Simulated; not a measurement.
Atomic calculation for Kr⁺

System: the Kr⁺ ion in the configuration [Ar] 3d10 4s2 4p5 (open shells shared over both j by 2j + 1). The speed of light is set to 171.295 atomic units.
Method: Dirac Kohn-Sham, PBE, spin-unpolarised, spherical densities, point nucleus (the in-house radial solver).

**Input file**
```
Z 36
configuration [Ar] 3d10 4s2 4p5
relativity Dirac
functional pbe,pbe
spin unpolarised
j_filling average
nucleus point
c 171.295
```

Energies in input and log are in hartree, lengths in bohr.

**Output**
```
1s1/2   1   2.0000        -517.13630695
2s1/2   1   2.0000         -68.14463174
2p1/2   1   2.0000         -61.64674460
2p3/2   1   4.0000         -60.39931938
3s1/2   1   2.0000         -10.00416975
3p1/2   1   2.0000          -7.70410733
3p3/2   1   4.0000          -7.52107894
3d3/2   1   4.0000          -3.47161244
3d5/2   1   6.0000          -3.44085854
4s1/2   1   2.0000          -1.23551929
4p1/2   1   1.6667          -0.72960658
4p3/2   1   3.3333          -0.71298866
Etot -2776.317539101268
Ekin 2822.6559719417332
Encl -6666.947821836988
Eh 1163.669764351895
Exc -95.6954535579085
err 3.2506112942060848e-09
it 14
```

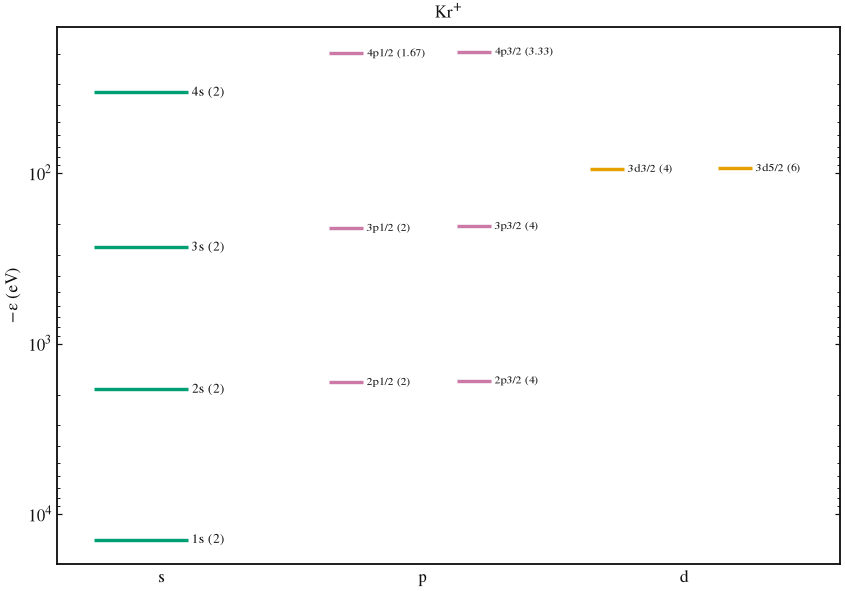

Fig. 1: All occupied levels, on a logarithmic scale of binding energy, are drawn (occupations in brackets, the lower j at the left of each column). The highest occupied level is 4p3/2 at −19.4 eV. The highest 5 occupied levels, from the top down, are 4p3/2 (−19.4 eV), 4p1/2 (−19.9 eV), 4s (−33.6 eV), 3d5/2 (−93.6 eV), 3d3/2 (−94.5 eV). Spin-orbit splittings: 4p 0.452 eV, 3d 0.837 eV, 3p 4.98 eV, 2p 33.9 eV.

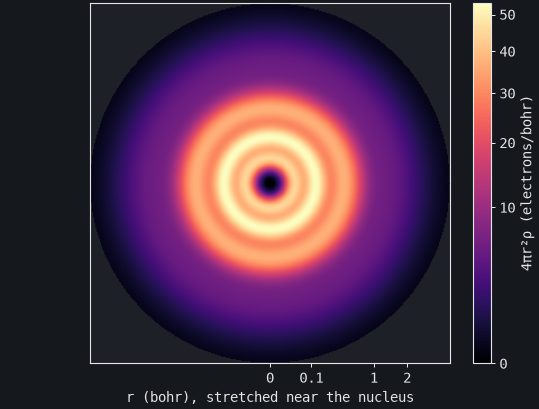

Fig. 2: The radial density 4πr²ρ as a disc about the nucleus, with the radius drawn as r to the power 0.4. There are 3 maxima, at r = 0.0296, 0.131 and 0.432 bohr, parted by minima at 0.0608 and 0.276 bohr, inside which lie 2.1 and 11.1 electrons. The configuration has 4 principal shells, so not every shell has a maximum of its own.

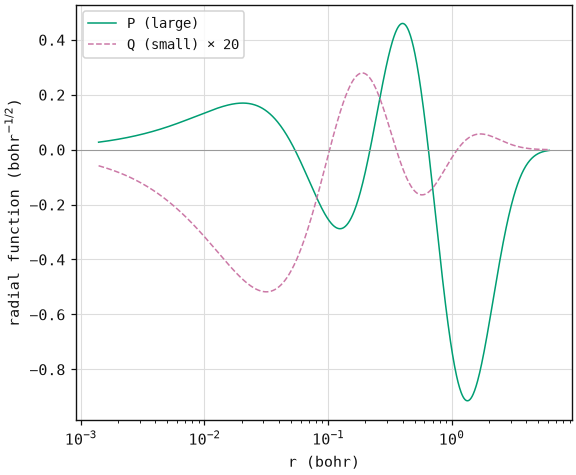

Fig. 3: The large and small radial components of the 4s1/2 spinor. The spinor has κ = −1: the large component has l = 0 and 3 radial nodes (r = 0.0538, 0.218 and 0.648 bohr), the small one has l = 1. The small component carries 0.0086 % of the norm; ⟨r⟩ = 1.55 bohr and the eigenvalue is −33.6 eV.

**Summary**

```tsv
quantity	value
outcome	converged
total energy	−2776.3175 hartree
kinetic energy	2822.6560 hartree
electron–nucleus energy	−6666.9478 hartree
Hartree energy	1163.6698 hartree
exchange–correlation energy	−95.695454 hartree
radius at density 0.001 e/bohr³	3.74 bohr
SCF iterations	14
hardware	1 CPU thread, shared host
```

**Notes**

The speed of light is 1.25 times its true value, so the relativistic shifts and splittings are not those of the real element.

Run time: the run behind this needed 0.12 s (wall time) on one thread (processor not recorded).
